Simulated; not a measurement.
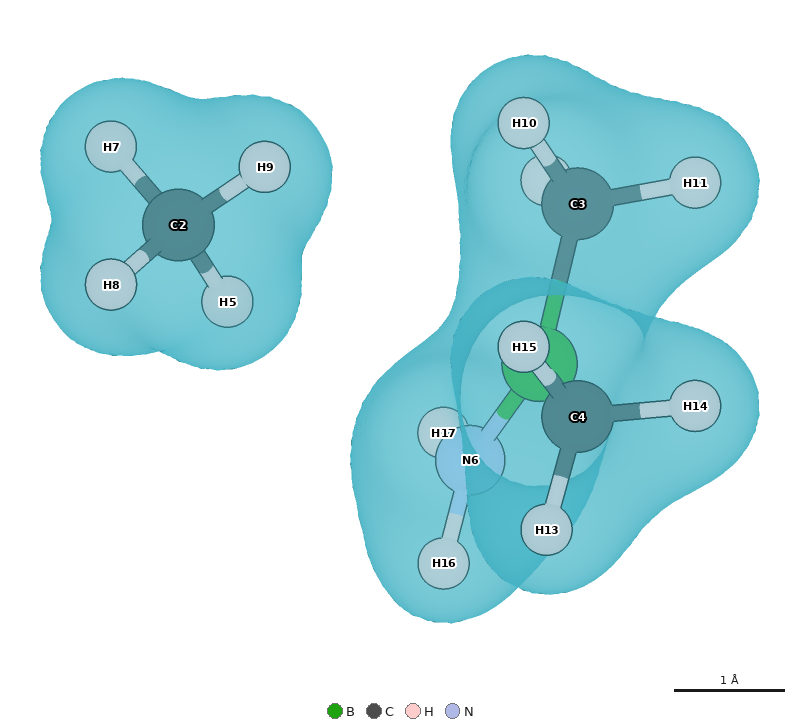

Figure 1: C2H8BN···CH4. Isosurface of the electron density at 0.2 e/Å³ (cyan), seen at an oblique angle.

The product side of a reaction path; geometry: PBE0-D4/def2-TZVP.

These are results of RKS PBE0-D4/def2-TZVPP, not measurements.

```xyz
17

B    -0.4402    0.8288   -0.6117
C     1.2079   -1.6313    1.7044
C     0.4291    0.2546   -1.7960
C    -1.8371    0.1916   -0.2502
H     1.0606   -0.5655    1.5314
N     0.0377    1.9121    0.1331
H     2.2726   -1.8624    1.6771
H     0.8022   -1.9031    2.6787
H     0.6948   -2.1986    0.9280
H     0.6626   -0.8013   -1.6223
H    -0.1310    0.2836   -2.7367
H     1.3742    0.7810   -1.9547
H    -2.3490    0.6775    0.5850
H    -2.5096    0.2176   -1.1142
H    -1.7205   -0.8676    0.0032
H    -0.4728    2.3225    0.8963
H     0.9189    2.3604   -0.0515
```

### How is the density connected at this value?

At this value the surface falls into two separate pieces. It bridges the sampled B–N (1.40 Å), C–B (1.58 Å) and N–H (1.01 Å) contacts, where the density stays above the isovalue. It is pinched off along the sampled B···H (2.96 Å) contacts. On the grid the lowest density along these lines, outside the cores, is 0.03 e/Å³ (B···H, 2.96 Å), 1.5 e/Å³ (B–N, 1.40 Å), 1.2 e/Å³ (C–B, 1.58 Å) and 2.4 e/Å³ (N–H, 1.01 Å).

The PBE0-D4/def2-TZVPP run behind this (17 atoms in its input) took 1.2 s of wall time on 8 threads of Intel Xeon 6975P-C. The command was `dft run in.yaml --threads 8 --pin off --events-out ev --progress --plain --max-ram 19148MiB`. The host was shared, and the program was a development build.
